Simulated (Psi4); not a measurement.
**Energy and gradient calculation, with input and output: AgF**

- system: AgF, SMILES [F][Ag]
- method: PBE0/def2-TZVP, RKS, core potentials def2 (Psi4 1.11)

The geometry comes from this level: PBE0-D4/def2-TZVP.

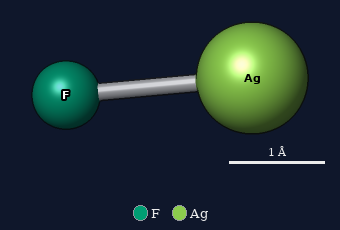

**Figure 1.** The input geometry (ball-and-stick view, seen at a tilt). Sticks mark near contacts. Bond lengths as drawn: Ag–F 1.99 Å.

**Input file (calc.in)**
```
memory 1600 MB

molecule molecule1 {
  0 1
  F      0.860000    -0.334300     0.425600
  Ag    -0.830500     0.274100    -0.421500
  symmetry c1
}

set globals {
  puream true
  e_convergence 1e-09
  d_convergence 1e-08
  scf_type pk
  dft_radial_points 99
  dft_spherical_points 590
}

result = gradient('pbe0/def2-TZVP')
```

Run as:
```bash
psi4 -n 1 calc.in calc.out
```

**What the program printed**
```
Psi4 1.11 release

gradient() will perform analytic gradient computation.

   => Loading Basis Set <=

    Name: DEF2-TZVP
    Role: ORBITAL
    Keyword: BASIS

    !!!  WARNING: ECP capability is in beta. Please check occupations closely.  !!!

         ---------------------------------------------------------
                                   SCF
                              RKS Reference
                        1 Threads,   1525 MiB Core
         ---------------------------------------------------------

  ==> Geometry <==

    Molecular point group: c1
    Full point group: C_inf_v

    Geometry (in Angstrom), charge = 0, multiplicity = 1:

       Center              X                  Y                   Z               Mass
    ------------   -----------------  -----------------  -----------------  -----------------
         F           -0.000000000000    -0.000000000000     1.686602293037    18.998403162730
         AG           0.000000000000     0.000000000000    -0.299730815986   106.905091600000

  Running in c1 symmetry.

  Rotational constants: A = ************  B =      0.26486  C =      0.26486 [cm^-1]
  Rotational constants: A = ************  B =   7940.27112  C =   7940.27112 [MHz]
  Nuclear repulsion =   45.555955651914481

  Charge       = 0
  Multiplicity = 1
  Electrons    = 28
  Nalpha       = 14
  Nbeta        = 14

  ==> Algorithm <==

  SCF Algorithm Type is PK.
  DIIS enabled.
  MOM disabled.
  Fractional occupation disabled.
  Guess Type is SAD.
  Energy threshold   = 1.00e-09
  Density threshold  = 1.00e-08
  Integral threshold = 1.00e-12

  ==> Primary Basis <==

  Basis Set: DEF2-TZVP
    Blend: DEF2-TZVP
    Number of shells: 25
    Number of basis functions: 71
    Number of Cartesian functions: 82
    Spherical Harmonics?: true
    Max angular momentum: 3

  Core potential: DEF2-TZVP
    Number of shells: 4
    Number of ECP primitives: 14
    Number of ECP core electrons: 28
    Max angular momentum: 3

  ==> DFT Potential <==

   => LibXC <=

    Version 7.1.2

   => Composite Functional: PBE0 <=

    PBE0 Hyb-GGA Exchange-Correlation Functional

    Deriv               =              1
    GGA                 =           TRUE
    Meta                =          FALSE

    Exchange Hybrid     =           TRUE
    MP2 Hybrid          =          FALSE

   => Exchange Functionals <=

    0.7500   Perdew, Burke & Ernzerhof

   => Exact (HF) Exchange <=

    0.2500               HF

   => Correlation Functionals <=

    1.0000   Perdew, Burke & Ernzerhof

   => LibXC Density Thresholds  <==

    XC_HYB_GGA_XC_PBEH:  1.00E-15

   => Molecular Quadrature <=

    Radial Scheme          =       TREUTLER
    Pruning Scheme         =           NONE
    Nuclear Scheme         =       TREUTLER

    Blocking Scheme        =         OCTREE
    BS radius alpha        =              1
    Pruning alpha          =              1
    Radial Points          =             99
    Spherical Points       =            590
    Total Points           =         110752
    Total Blocks           =            920
    Max Points             =            256
    Max Functions          =             70
    Weights Tolerance      =       1.00E-15

  ==> Integral Setup <==

  Using in-core PK algorithm.
   Calculation information:
      Number of atoms:                   2
      Number of AO shells:              25
      Number of primitives:             41
      Number of atomic orbitals:        82
      Number of basis functions:        71

      Integral cutoff                 1.00e-12
      Number of threads:                 1

  Performing in-core PK
  Using 6535692 doubles for integral storage.
  We computed 51027 shell quartets total.
  Whereas there are 52975 unique shell quartets.

  ==> DiskJK: Disk-Based J/K Matrices <==

    J tasked:                  Yes
    K tasked:                  Yes
    wK tasked:                  No
    Memory [MiB]:              954
    Schwarz Cutoff:          1E-12

  Cached 100.0% of DFT collocation blocks in 0.186 [GiB].

  Minimum eigenvalue in the overlap matrix is 1.0240939990E-02.
  Reciprocal condition number of the overlap matrix is 2.7192052046E-03.
    Using symmetric orthogonalization.

  ==> Pre-Iterations <==

  SCF Guess: Superposition of Atomic Densities via on-the-fly atomic UHF (no occupation information).

   -------------------------
    Irrep   Nso     Nmo
   -------------------------
     A         71      71
   -------------------------
    Total      71      71
   -------------------------

  ==> Iterations <==

                        Total Energy        Delta E     RMS |[F,P]|

   @RKS iter SAD:  -246.20072141069249   -2.46201e+02   0.00000e+00
   @RKS iter   1:  -246.60367741311467   -4.02956e-01   8.97704e-03 ADIIS/DIIS
   @RKS iter   2:  -242.01754446664123    4.58613e+00   4.42188e-02 ADIIS/DIIS
   @RKS iter   3:  -246.68295441878740   -4.66541e+00   7.12327e-03 ADIIS/DIIS
   @RKS iter   4:  -246.75610370630955   -7.31493e-02   1.24460e-03 ADIIS/DIIS
   @RKS iter   5:  -246.75859520416100   -2.49150e-03   4.34707e-04 ADIIS/DIIS
   @RKS iter   6:  -246.75891867539355   -3.23471e-04   5.62240e-05 DIIS
   @RKS iter   7:  -246.75892380317572   -5.12778e-06   2.78267e-05 DIIS
   @RKS iter   8:  -246.75892505073531   -1.24756e-06   5.67470e-06 DIIS
   @RKS iter   9:  -246.75892512550914   -7.47738e-08   8.49231e-07 DIIS
   @RKS iter  10:  -246.75892512756224   -2.05310e-09   3.07335e-07 DIIS
   @RKS iter  11:  -246.75892512777548   -2.13248e-10   3.35063e-08 DIIS
   @RKS iter  12:  -246.75892512777870   -3.21165e-12   1.70686e-09 DIIS
  Energy and wave function converged.

  ==> Post-Iterations <==

   Electrons on quadrature grid:
      Ntotal   =   28.0000015458 ; deviation = 1.546e-06

    Orbital Energies [Eh]
    ---------------------

    Doubly Occupied:

       1A    -24.639755     2A     -3.797451     3A     -2.384630
       4A     -2.383342     5A     -2.383342     6A     -1.055725
       7A     -0.410562     8A     -0.386090     9A     -0.386090
      10A     -0.370887    11A     -0.370887    12A     -0.297073
      13A     -0.297073    14A     -0.292401

    Virtual:

      15A     -0.118945    16A      0.004230    17A      0.004230
      18A      0.053072    19A      0.103468    20A      0.201355
      21A      0.201355    22A      0.272492    23A      0.406005
      24A      0.406005    25A      0.440966    26A      0.440966
      27A      0.471812    28A      0.713725    29A      0.713725
      30A      0.714890    31A      1.036800    32A      1.481152
      33A      1.601896    34A      1.601896    35A      1.831664
      36A      1.950219    37A      1.981323    38A      1.981323
      39A      2.028514    40A      2.028515    41A      2.089239
      42A      2.089240    43A      2.179048    44A      2.179048
      45A      2.477586    46A      2.572924    47A      2.572924
      48A      2.574108    49A      2.574108    50A      2.597257
      51A      2.597257    52A      2.852311    53A      3.330495
      54A      3.330495    55A      3.439083    56A      3.979946
      57A      6.996492    58A      6.996492    59A      6.998338
      60A      6.998340    61A      7.012840    62A      7.012840
      63A      7.035323    64A      8.399609    65A      8.399664
      66A      8.432636    67A      8.432636    68A      8.640312
      69A     33.274135    70A     56.844700    71A    110.776063

    Final Occupation by Irrep:
              A
    DOCC [    14 ]
    NA   [    14 ]
    NB   [    14 ]

  @RKS Final Energy:  -246.75892512777870

   => Energetics <=

    Nuclear Repulsion Energy =             45.5559556519144806
    One-Electron Energy =                -492.5349186951824549
    Two-Electron Energy =                 218.9312625730784703
    DFT Exchange-Correlation Energy =     -18.7112246575891739
    Empirical Dispersion Energy =           0.0000000000000000
    VV10 Nonlocal Energy =                  0.0000000000000000
    Total Energy =                       -246.7589251277786957

Computation Completed

Properties will be evaluated at   0.000000,   0.000000,   0.000000 [a0]

Properties computed using the SCF density matrix

 Multipole Moments:

 ------------------------------------------------------------------------------------
     Multipole            Electronic (a.u.)      Nuclear  (a.u.)        Total (a.u.)
 ------------------------------------------------------------------------------------

 L = 1.  Multiply by 2.5417464519 to convert [e a0] to [Debye]
 Dipole X            :          0.0000000           -0.0000000            0.0000000
 Dipole Y            :          0.0000000           -0.0000000            0.0000000
 Dipole Z            :        -20.2222980           17.9231738           -2.2991242
 Magnitude           :                                                    2.2991242

 ------------------------------------------------------------------------------------

	total time  =          4 seconds =       0.07 minutes

         ------------------------------------------------------------
                                   SCF GRAD
         ------------------------------------------------------------

  ==> Geometry <==

    Molecular point group: c1
    Full point group: C_inf_v

    Geometry (in Angstrom), charge = 0, multiplicity = 1:

       Center              X                  Y                   Z               Mass
    ------------   -----------------  -----------------  -----------------  -----------------
         F           -0.000000000000    -0.000000000000     1.686602293037    18.998403162730
         AG           0.000000000000     0.000000000000    -0.299730815986   106.905091600000

  Nuclear repulsion =   45.555955651914481

  ==> Basis Set <==

  Basis Set: DEF2-TZVP
    Blend: DEF2-TZVP
    Number of shells: 25
    Number of basis functions: 71
    Number of Cartesian functions: 82
    Spherical Harmonics?: true
    Max angular momentum: 3

  Core potential: DEF2-TZVP
    Number of shells: 4
    Number of ECP primitives: 14
    Number of ECP core electrons: 28
    Max angular momentum: 3

  ==> DirectJKGrad: Integral-Direct SCF Gradients <==

    Gradient:                    1
    J tasked:                  Yes
    K tasked:                  Yes
    wK tasked:                  No
    Integrals threads:           1
    Schwarz Cutoff:          1E-12

  ==> DFT Potential <==

   => LibXC <=

    Version 7.1.2

   => Composite Functional: PBE0 <=

    PBE0 Hyb-GGA Exchange-Correlation Functional

    Deriv               =              1
    GGA                 =           TRUE
    Meta                =          FALSE

    Exchange Hybrid     =           TRUE
    MP2 Hybrid          =          FALSE

   => Exchange Functionals <=

    0.7500   Perdew, Burke & Ernzerhof

   => Exact (HF) Exchange <=

    0.2500               HF

   => Correlation Functionals <=

    1.0000   Perdew, Burke & Ernzerhof

   => LibXC Density Thresholds  <==

    XC_HYB_GGA_XC_PBEH:  1.00E-15

   => Molecular Quadrature <=

    Radial Scheme          =       TREUTLER
    Pruning Scheme         =           NONE
    Nuclear Scheme         =       TREUTLER

    Blocking Scheme        =         OCTREE
    BS radius alpha        =              1
    Pruning alpha          =              1
    Radial Points          =             99
    Spherical Points       =            590
    Total Points           =         110752
    Total Blocks           =            920
    Max Points             =            256
    Max Functions          =             70
    Weights Tolerance      =       1.00E-15

  -Total Gradient:
     Atom            X                  Y                   Z
    ------   -----------------  -----------------  -----------------
       1       -0.000000000012    -0.000000000033     0.000018016566
       2        0.000000000012     0.000000000033    -0.000025342990

	total time  =          3 seconds =       0.05 minutes

    Psi4 run time: 0:00:07.12
```

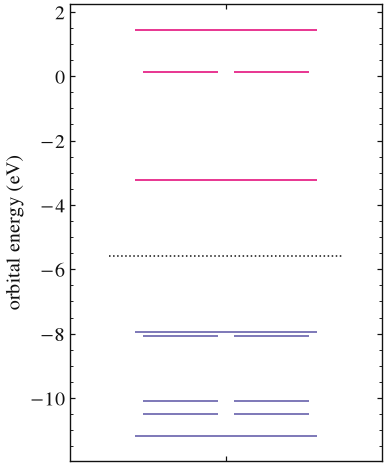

**Figure 2.** Orbital energies near the frontier; the dotted line parts filled from empty levels, and levels within 0.02 eV of each other stand side by side. Highest filled −7.96 eV, lowest empty −3.24 eV, 4.72 eV apart.

**Key numbers**

- outcome: converged
- total energy: −246.758925 hartree
- basis functions: 71
- largest force: 0.001 eV/Å
- HOMO: −7.96 eV
- LUMO: −3.24 eV
- dipole moment: 5.84 D
- hardware: 1 thread of AMD EPYC (Zen 3), 192 GiB of memory available, shared host
- wall time: 8.4 s
- peak memory: 0.44 GiB
